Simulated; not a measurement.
# Li2O (111) on Al(111): work function and capacitance, part 6 of 7

How does Li2O (111) on Al(111) act as a gate dielectric or work-function layer?

Plane-wave DFT, PBE-D3(BJ), built-in PAW.

So far. Step 6 (Relaxing in the field, 25 atoms, units 1, field 0.1 V/Å): The dipole is 0.370 e·Å. Step 7 (Field on, atoms free, 25 atoms, units 1, field -0.1 V/Å): The dipole is -0.0491 e·Å.

### Step 8. Film on the metal, relaxed, 34 atoms, units 2 (continued)

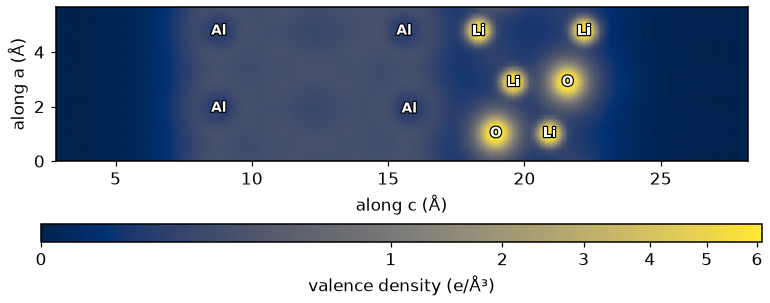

Valence density in the ca plane at fractional y = 0.000, with atoms of Al and Li and O within 0.2 Å of it. It is the smooth field of the valence electrons, not physical close to the nuclei. The map starts off the cell's origin, so that atoms lie inside it. The colour scale is stretched toward low values. The far vacuum is left out of the map.

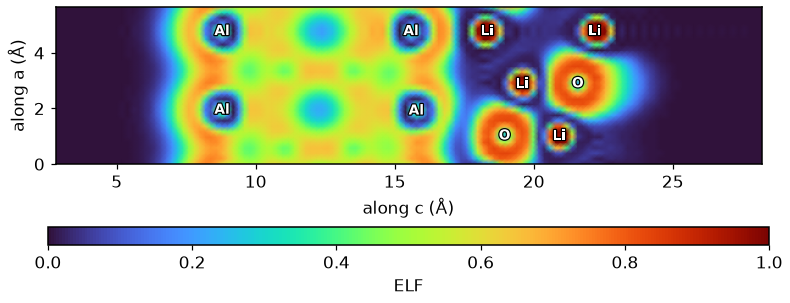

ELF in the ca plane at fractional y = 0.000, with atoms of Al and Li and O within 0.2 Å of it. It is the smooth field of the valence electrons, not physical close to the nuclei. The map starts off the cell's origin, so that atoms lie inside it. The far vacuum is left out of the map.

The relaxation took 7 steps and lowered the energy by 0.95 eV; the largest force on the free atoms ends at 0.0045 eV/Å.

The work function is now 2.81 eV, -1.24 eV from the bare metal.

### Step 9. Single point, 34 atoms, units 2, field 0.1 V/Å

Contents of input.yaml:

```yaml
crystal:
  lattice:
    - [5.6583213037, 7.0e-10, 0.0]
    - [-2.8291606525, 4.9002499914, 0.0]
    - [0.0, 0.0, 31.1760343639]
  atoms:
    - { symbol: Al, position: [0.0, 0.0, 0.2886832846] }
    - { symbol: Al, position: [0.0, 0.5, 0.2886832846] }
    - { symbol: Al, position: [0.5, 0.0, 0.2886832846] }
    - { symbol: Al, position: [0.5, 0.5, 0.2886832846] }
    - { symbol: Al, position: [0.3333333333, 0.1666666667, 0.3644187776] }
    - { symbol: Al, position: [0.3333333333, 0.6666666667, 0.3644187776] }
    - { symbol: Al, position: [0.8333333333, 0.1666666667, 0.3644187776] }
    - { symbol: Al, position: [0.8333333333, 0.6666666667, 0.3644187776] }
    - { symbol: Al, position: [0.1666666667, 0.3333333333, 0.4374984162] }
    - { symbol: Al, position: [0.1628852475, 0.8318855339, 0.436855387] }
    - { symbol: Al, position: [0.6690002864, 0.3371147525, 0.436855387] }
    - { symbol: Al, position: [0.6681144661, 0.8309997136, 0.436855387] }
    - { symbol: Al, position: [-0.0051015774, 0.0002303807, 0.5128165755] }
    - { symbol: Al, position: [0.0053319581, 0.5051015774, 0.5128165755] }
    - { symbol: Al, position: [0.5, 0.0, 0.506710304] }
    - { symbol: Al, position: [0.4997696193, 0.4946680419, 0.5128165755] }
    - { symbol: Li, position: [0.1666666667, 0.3333333333, 0.5937012956] }
    - { symbol: Li, position: [0.5, 0.0, 0.5945597781] }
    - { symbol: Li, position: [0.8333333333, 0.6666666667, 0.5936394525] }
    - { symbol: O, position: [0.1653905589, 0.6655556498, 0.614459178] }
    - { symbol: O, position: [0.5001650909, 0.3346094411, 0.614459178] }
    - { symbol: O, position: [0.8344443502, -0.0001650909, 0.614459178] }
    - { symbol: Li, position: [0.1654791542, -0.0001073218, 0.6349949538] }
    - { symbol: Li, position: [0.5001073218, 0.665586476, 0.6349949538] }
    - { symbol: Li, position: [0.834413524, 0.3345208458, 0.6349949538] }
    - { symbol: Li, position: [0.1664652543, 0.6664884219, 0.6776415051] }
    - { symbol: Li, position: [0.5000231676, 0.3335347457, 0.6776415051] }
    - { symbol: Li, position: [0.8335115781, -2.31676e-05, 0.6776415051] }
    - { symbol: O, position: [0.1668525801, 2.35613e-05, 0.6989630228] }
    - { symbol: O, position: [0.4999764387, 0.6668290187, 0.6989630228] }
    - { symbol: O, position: [0.8331709813, 0.3331474199, 0.6989630228] }
    - { symbol: Li, position: [0.1666666667, 0.3333333333, 0.7182756762] }
    - { symbol: Li, position: [0.5, 0.0, 0.7182591914] }
    - { symbol: Li, position: [0.8333333333, 0.6666666667, 0.718276147] }
kpoints:
  mp_grid: { grid: [6, 6, 1] }
hamiltonian:
  xc: pbe
  dispersion: d3bj
scf:
  occupations: { method: fermi_dirac, width: 0.1 }
  convergence: { dr2_threshold: 1.0e-10 }
efield:
  axis: 3
  dipole_correction: true
  ramp_position: 0.9742
  ramp_width: 0.0607
  amplitude: 0.1
output:
  write_potential: true
  write_density: true
  volumetric_format: npy
```

Launch:

```sh
> dft run input.yaml --threads 4 --pin off --max-ram 8192MiB --backend cpu --events-out ev --progress --plain --runs-dir out
```

Numbers of over 12 decimals in the logs are rounded to 6 here.

Output:

```text
[...]
Crystal: 34 atoms, lattice volume = 864.424 Å³
Basis set: ecut = 420 eV, 16965 PW (Γ)
Bands: 94, of which v1, the nominal top of the filled ones, is band 60 counted from 1 (59 counted from 0)
Symmetry: 3 space group operations
[...]
k-points: 8 of 36 (time reversal used)
[...]
k-point 0: bands = [... 56 lower, -0.1512, 0.1442, 0.1442, 0.9613, 1.1397, 1.2703, 1.2815, 1.2815, ... 30 higher]
  k-point 1: bands = [... 56 lower, 0.0871, 0.1213, 0.1770, 0.5670, 0.6957, 1.1028, 1.1564, 1.8031, ... 30 higher]
  k-point 2: bands = [... 56 lower, 0.3874, 0.4367, 0.9595, 1.4995, 1.5758, 1.5880, 2.0035, 2.1250, ... 30 higher]
  k-point 7: bands = [... 56 lower, 0.0536, 0.6371, 0.6461, 1.7307, 2.4635, 2.5150, 2.5889, 3.2022, ... 30 higher]
[key lines of the parts left out:]
SCF converged after 22 iterations
Free energy (F): -14482.853758 eV
Fermi energy:    1.318347 eV
Dipole field:    D = 0.085279 V/Å  (p = 0.407386 e·Å, saw-weighted, corrected)
```

The job ended after 2.3 min (4 threads of AMD EPYC (Zen 3), shared host; peak memory 2.1 GiB; 7.9 min of CPU time).

The dipole is 0.407 e·Å.

### Step 10. Single point, 34 atoms, units 2, field -0.1 V/Å

Changes to input.yaml since step 9:

```diff
@@ -53,3 +53,3 @@
   ramp_width: 0.0607
-  amplitude: 0.1
+  amplitude: -0.1
 output:
```

Output:

```text
[...]
Crystal: 34 atoms, lattice volume = 864.424 Å³
Basis set: ecut = 420 eV, 16965 PW (Γ)
Bands: 94, of which v1, the nominal top of the filled ones, is band 60 counted from 1 (59 counted from 0)
Symmetry: 3 space group operations
[...]
k-points: 8 of 36 (time reversal used)
[...]
k-point 0: bands = [... 56 lower, -0.1416, 0.0999, 0.0999, 1.0933, 1.2755, 1.4054, 1.4156, 1.4156, ... 30 higher]
  k-point 1: bands = [... 56 lower, 0.0742, 0.2534, 0.3062, 0.7008, 0.8276, 1.2378, 1.2912, 1.9395, ... 30 higher]
  k-point 2: bands = [... 56 lower, 0.5164, 0.5658, 1.0936, 1.6383, 1.7121, 1.7227, 2.1388, 2.2613, ... 30 higher]
  k-point 7: bands = [... 56 lower, 0.1398, 0.7685, 0.7821, 1.8651, 2.6049, 2.6567, 2.7319, 3.3369, ... 30 higher]
[key lines of the parts left out:]
SCF converged after 22 iterations
Free energy (F): -14482.817768 eV
Fermi energy:    1.453765 eV
Dipole field:    D = -0.009934 V/Å  (p = -0.047458 e·Å, saw-weighted, corrected)
```

Run time: 2.6 min. Hardware: 4 threads; peak memory 2 GiB.

The dipole is -0.0475 e·Å.

### Step 11. Field on, atoms free, 34 atoms, units 2, field 0.1 V/Å

The same pair of relaxations in the field for this thickness.

Changes to input.yaml since step 10:

```diff
@@ -53,3 +53,7 @@
   ramp_width: 0.0607
-  amplitude: -0.1
+  amplitude: 0.1
+relax:
+  f_tol: 0.001
+  max_steps: 60
+  constraints: [{ sites: [0, 1, 2, 3, 4, 5, 6, 7] }]
 output:
```

Output:

```text
[...]
Crystal: 34 atoms, lattice volume = 864.424 Å³
Basis set: ecut = 420 eV, 16965 PW (Γ), exchange–correlation on 80×80×432 points (8 copies of the dense FFT grid, shifted against one another)
Bands: 94, of which v1, the nominal top of the filled ones, is band 60 counted from 1 (59 counted from 0)
Symmetry: 3 space group operations
[...]
- { symbol: Li, position: [0.833453, -1.6982718506468638e-5, 0.677457] }
    - { symbol: O, position: [0.166829, 2.4042752050186273e-5, 0.698636] }
    - { symbol: O, position: [0.499976, 0.666805, 0.698636] }
    - { symbol: O, position: [0.833195, 0.333171, 0.698636] }
    - { symbol: Li, position: [0.166667, 0.333333, 0.718168] }
    - { symbol: Li, position: [0.500000, 0, 0.718170] }
    - { symbol: Li, position: [0.833333, 0.666667, 0.718167] }
[key lines of the parts left out:]
SCF converged after 7 iterations
Free energy (F): -14482.854306 eV
Fermi energy:    1.357001 eV
Dipole field:    D = 0.088858 V/Å  (p = 0.424485 e·Å, saw-weighted, corrected)
```

The job ended after 6.4 min (4 threads; peak memory 2 GiB).

Relaxation path:

```csv
step,energy less that of the first step (eV),largest force component (eV/Å)
1,0.0000,0.0547
2,-0.0007,0.0214
3,-0.0009,0.0050
4,-0.0009,0.0021
5,-0.0009,0.0003
```

The run keeps the 3 symmetry operations that it works with, so distortions that break them were not tested.

The atoms that moved most (Å):

```csv
atom,dx,dy,dz,length
O29,0.000,0.000,-0.010,0.010
O31,0.000,0.000,-0.010,0.010
O30,0.000,0.000,-0.010,0.010
O22,0.001,0.000,-0.010,0.010
O21,0.000,0.001,-0.010,0.010
O20,0.000,-0.001,-0.010,0.010
Li18,0.000,0.000,-0.007,0.007
Li24,0.000,0.000,-0.006,0.006
```

Final coordinates:

```xyz
34
Lattice="5.6583 0.0000 0.0000 -2.8292 4.9002 0.0000 0.0000 0.0000 31.1760" Properties=species:S:1:pos:R:3
Al    0.0000    0.0000    9.0000
Al   -1.4146    2.4501    9.0000
Al    2.8292    0.0000    9.0000
Al    1.4146    2.4501    9.0000
Al    1.4146    0.8167   11.3611
Al    0.0000    3.2668   11.3611
Al    4.2437    0.8167   11.3611
Al    2.8292    3.2668   11.3611
Al    0.0000    1.6334   13.6410
Al   -1.4325    4.0762   13.6201
Al    2.8317    1.6526   13.6201
Al    1.4299    4.0717   13.6201
Al   -0.0317    0.0011   15.9912
Al   -1.3978    2.4771   15.9912
Al    2.8292    0.0000   15.7949
Al    1.4295    2.4221   15.9912
Li    0.0000    1.6334   18.5059
Li    2.8292    0.0000   18.5291
Li    2.8292    3.2668   18.5037
O    -0.9475    3.2607   19.1466
O     1.8830    1.6404   19.1466
O     4.7228   -0.0008   19.1466
Li    0.9369   -0.0006   19.7907
Li    0.9466    3.2618   19.7907
Li    3.7748    1.6390   19.7907
Li   -0.9435    3.2662   21.1204
Li    1.8858    1.6341   21.1204
Li    4.7160   -0.0001   21.1204
O     0.9439    0.0001   21.7807
O     0.9425    3.2675   21.7807
O     3.7719    1.6326   21.7807
Li    0.0000    1.6334   22.3896
Li    2.8292    0.0000   22.3897
Li    2.8292    3.2668   22.3896
```

The relaxation took 5 steps and lowered the energy by 8.9e-4 eV; the largest force on the free atoms ends at 2.8e-4 eV/Å.

The dipole is 0.424 e·Å.

### Step 12. Field on, atoms free, 34 atoms, units 2, field -0.1 V/Å

The opposite sign, again from the field-free geometry; the difference of the two cancels what relaxes without a field.

Changes to input.yaml since step 11:

```diff
@@ -53,3 +53,3 @@
   ramp_width: 0.0607
-  amplitude: 0.1
+  amplitude: -0.1
 relax:
```

Output:

```text
[...]
Crystal: 34 atoms, lattice volume = 864.424 Å³
Basis set: ecut = 420 eV, 16965 PW (Γ), exchange–correlation on 80×80×432 points (8 copies of the dense FFT grid, shifted against one another)
Bands: 94, of which v1, the nominal top of the filled ones, is band 60 counted from 1 (59 counted from 0)
Symmetry: 3 space group operations
[...]
- { symbol: Li, position: [0.833434, -1.9181169504062338e-5, 0.677937] }
    - { symbol: O, position: [0.166808, 2.269909261026386e-5, 0.699381] }
    - { symbol: O, position: [0.499977, 0.666785, 0.699381] }
    - { symbol: O, position: [0.833215, 0.333192, 0.699381] }
    - { symbol: Li, position: [0.166667, 0.333333, 0.718483] }
    - { symbol: Li, position: [0.500000, 1.0486919550234565e-19, 0.718482] }
    - { symbol: Li, position: [0.833333, 0.666667, 0.718482] }
[key lines of the parts left out:]
SCF converged after 7 iterations
Free energy (F): -14482.818237 eV
Fermi energy:    1.415450 eV
Dipole field:    D = -0.013370 V/Å  (p = -0.063869 e·Å, saw-weighted, corrected)
```

Wall time 4.2 min (4 threads); peak memory 1.9 GiB; 14 min of CPU time.

The steps of the relaxation:

```csv
step,energy less that of the first step (eV),largest force component (eV/Å)
1,0.0000,0.0493
2,-0.0007,0.0203
3,-0.0008,0.0024
4,-0.0008,0.0009
```

The run keeps the 3 symmetry operations that it works with, so distortions that break them were not tested.

The atoms that moved most (Å):

```csv
atom,dx,dy,dz,length
O31,0.000,0.000,0.013,0.013
O29,0.000,0.000,0.013,0.013
O30,0.000,0.000,0.013,0.013
O22,0.000,0.000,0.013,0.013
O21,0.000,0.000,0.013,0.013
O20,0.000,0.000,0.013,0.013
Li26,0.000,0.000,0.009,0.009
Li28,0.000,0.000,0.009,0.009
```

The relaxation took 4 steps and lowered the energy by 8.3e-4 eV; the largest force on the free atoms ends at 8.6e-4 eV/Å.

The dipole is -0.0639 e·Å.

### Step 13. Film on the metal, relaxed, 43 atoms, units 3

System of this step: 3 units of Li2O (111) on Al(111). The cell holds 43 atoms: 16 Al, 18 Li and 9 O. Cell: a = 5.658 Å, b = 5.658 Å, c = 33.843 Å, α = 90.0°, β = 90.0°, γ = 120.0°. Regions: metal, 16 atoms (16 Al); film, 27 atoms (18 Li and 9 O). Vacuum lies along c.

The next thickness, treated alike, to see whether the work function has settled and what the added layers screen.

Contents of input.yaml:

```yaml
crystal:
  lattice:
    - [5.6583213099, 0.0, 0.0]
    - [-2.8291606562, 4.9002499864, 0.0]
    - [0.0, 0.0, 33.8433926076]
  atoms:
    - { symbol: Al, position: [0.0, 0.0, 0.2659307861] }
    - { symbol: Al, position: [0.0, 0.5, 0.2659307861] }
    - { symbol: Al, position: [0.5, 0.0, 0.2659307861] }
    - { symbol: Al, position: [0.5, 0.5, 0.2659307861] }
    - { symbol: Al, position: [0.33333333, 0.16666667, 0.3356972058] }
    - { symbol: Al, position: [0.33333333, 0.66666667, 0.3356972058] }
    - { symbol: Al, position: [0.83333333, 0.16666667, 0.3356972058] }
    - { symbol: Al, position: [0.83333333, 0.66666667, 0.3356972058] }
    - { symbol: Al, position: [0.16666667, 0.33333333, 0.4054636255] }
    - { symbol: Al, position: [0.16666667, 0.83333333, 0.4054636255] }
    - { symbol: Al, position: [0.66666667, 0.33333333, 0.4054636255] }
    - { symbol: Al, position: [0.66666667, 0.83333333, 0.4054636255] }
    - { symbol: Al, position: [0.0, 0.0, 0.4752300452] }
    - { symbol: Al, position: [0.0, 0.5, 0.4752300452] }
    - { symbol: Al, position: [0.5, 0.0, 0.4752300452] }
    - { symbol: Al, position: [0.5, 0.5, 0.4752300452] }
    - { symbol: Li, position: [0.1666666667, 0.3333333333, 0.5370323599] }
    - { symbol: Li, position: [0.4999999967, 3.3e-09, 0.5370323599] }
    - { symbol: Li, position: [0.8333333367, 0.6666666633, 0.5370323599] }
    - { symbol: O, position: [0.1666666667, 0.6666666733, 0.5567360453] }
    - { symbol: O, position: [0.4999999967, 0.3333333433, 0.5567360453] }
    - { symbol: O, position: [0.8333333367, 3.3e-09, 0.5567360453] }
    - { symbol: Li, position: [0.1666666667, 3.3e-09, 0.5764397307] }
    - { symbol: Li, position: [0.4999999967, 0.6666666733, 0.5764397307] }
    - { symbol: Li, position: [0.8333333367, 0.3333333333, 0.5764397307] }
    - { symbol: Li, position: [0.1666666667, 0.6666666733, 0.6158471015] }
    - { symbol: Li, position: [0.4999999967, 0.3333333433, 0.6158471015] }
    - { symbol: Li, position: [0.8333333367, 3.3e-09, 0.6158471015] }
    - { symbol: O, position: [0.1666666667, 3.3e-09, 0.6355507869] }
    - { symbol: O, position: [0.4999999967, 0.6666666733, 0.6355507869] }
    - { symbol: O, position: [0.8333333367, 0.3333333333, 0.6355507869] }
    - { symbol: Li, position: [0.1666666667, 0.3333333333, 0.6552544723] }
    - { symbol: Li, position: [0.4999999967, 3.3e-09, 0.6552544723] }
    - { symbol: Li, position: [0.8333333367, 0.6666666633, 0.6552544723] }
    - { symbol: Li, position: [0.1666666667, 3.3e-09, 0.6946618431] }
    - { symbol: Li, position: [0.4999999967, 0.6666666733, 0.6946618431] }
    - { symbol: Li, position: [0.8333333367, 0.3333333333, 0.6946618431] }
    - { symbol: O, position: [0.1666666667, 0.3333333333, 0.7143655285] }
    - { symbol: O, position: [0.4999999967, 3.3e-09, 0.7143655285] }
    - { symbol: O, position: [0.8333333367, 0.6666666633, 0.7143655285] }
    - { symbol: Li, position: [0.1666666667, 0.6666666733, 0.7340692139] }
    - { symbol: Li, position: [0.4999999967, 0.3333333433, 0.7340692139] }
    - { symbol: Li, position: [0.8333333367, 3.3e-09, 0.7340692139] }
kpoints:
  mp_grid: { grid: [6, 6, 1] }
hamiltonian:
  xc: pbe
  dispersion: d3bj
scf:
  occupations: { method: fermi_dirac, width: 0.1 }
  convergence: { dr2_threshold: 1.0e-09 }
efield:
  axis: 3
  dipole_correction: true
  ramp_position: 0.97
  ramp_width: 0.06
relax:
  f_tol: 0.005
  max_steps: 90
  constraints: [{ sites: [0, 1, 2, 3, 4, 5, 6, 7] }]
output:
  write_potential: true
  write_density: true
  volumetric_format: npy
```

Output:

```text
[...]
Crystal: 43 atoms, lattice volume = 938.382 Å³
Basis set: ecut = 420 eV, 18329 PW (Γ), exchange–correlation on 80×80×480 points (8 copies of the dense FFT grid, shifted against one another)
Bands: 121, of which v1, the nominal top of the filled ones, is band 78 counted from 1 (77 counted from 0)
Symmetry: 3 space group operations
[...]
- { symbol: Li, position: [0.833263, 0.333252, 0.700432] }
    - { symbol: O, position: [0.166667, 0.333333, 0.720194] }
    - { symbol: O, position: [0.5, 2.3653118373086135e-17, 0.720210] }
    - { symbol: O, position: [0.833333, 0.666667, 0.720191] }
    - { symbol: Li, position: [0.166638, 0.666642, 0.737955] }
    - { symbol: Li, position: [0.500004, 0.333362, 0.737955] }
    - { symbol: Li, position: [0.833358, -3.610554081483561e-6, 0.737955] }
[key lines of the parts left out:]
SCF converged after 9 iterations
Free energy (F): -17424.789301 eV
Fermi energy:    1.618231 eV
Dipole field:    D = 0.035418 V/Å  (p = 0.183669 e·Å, saw-weighted, corrected)
Work function:   Φ+ = 2.7886 eV   Φ− = 3.9872 eV
```

Elapsed: 13 min, on 4 threads; peak memory 2.5 GiB; 37 min of CPU time.

The steps of the relaxation:

```csv
step,energy less that of the first step (eV),largest force component (eV/Å)
1,0.0000,3.0685
2,-0.6590,1.5582
3,-0.9367,0.2645
4,-0.9638,0.0985
5,-0.9747,0.0397
6,-0.9757,0.0078
7,-0.9762,0.0082
8,-0.9762,0.0040
```

The run keeps the 3 symmetry operations that it works with, so distortions that break them were not tested.

The atoms that moved most (Å):

```csv
atom,dx,dy,dz,length
Li18,0.000,0.000,0.354,0.354
Li17,0.000,0.000,0.327,0.327
Li19,0.000,0.000,0.325,0.325
O20,-0.004,-0.006,0.304,0.304
O22,0.007,-0.001,0.304,0.304
O21,-0.003,0.007,0.304,0.304
Al15,0.000,0.000,-0.289,0.289
Li24,0.004,-0.006,0.276,0.276
```

Running mean over 2.361 and then 2.667 Å of the planar mean; the ramp of the sawtooth is left out. The electron's electrostatic potential energy less the Fermi level by z:

```csv
z (Å),electron's electrostatic potential energy less the Fermi level (eV)
5.0,3.95
7.5,0.413
10.0,-4.63
12.5,-4.95
15.0,-4.74
17.5,-2.02
20.0,-2.97
22.5,-3.04
25.0,-1.47
27.5,2.63
30.0,2.79
```

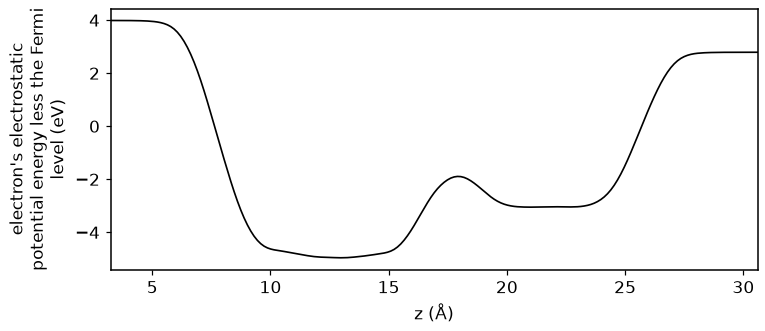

Electron's electrostatic potential energy less the Fermi level, plotted against z.

The relaxation took 8 steps and lowered the energy by 0.98 eV; the largest force on the free atoms ends at 0.0040 eV/Å.

By hand: a sheet of dipoles makes a step −p/(ε₀A) in the electron's potential. With e/ε₀ = 180.95 V·Å, p = 0.1837 e·Å and A = 27.73 Å², that is −180.95 × (0.1837) / 27.73 = -1.199 eV, and the two vacuum levels of the run differ by -1.199 eV.

The work function is now 2.79 eV, -1.27 eV from the bare metal.

(Continued in part 7 of 7.)

[Logs are printed without paths, hosts, clocks, repeated set-up lines and the standing remarks that a program may print on its own settings, such as how far it seeks lower states.]

[Hosts, paths, dates, database ids (printed as entryN), source tags and the programs' standing remarks are cut or masked in the printed files.]

[Maps of the electrostatic potential energy from the program leave out the sawtooth potential of an applied field or a dipole correction, so their vacuum need not be flat; planar profiles and work functions include it.]
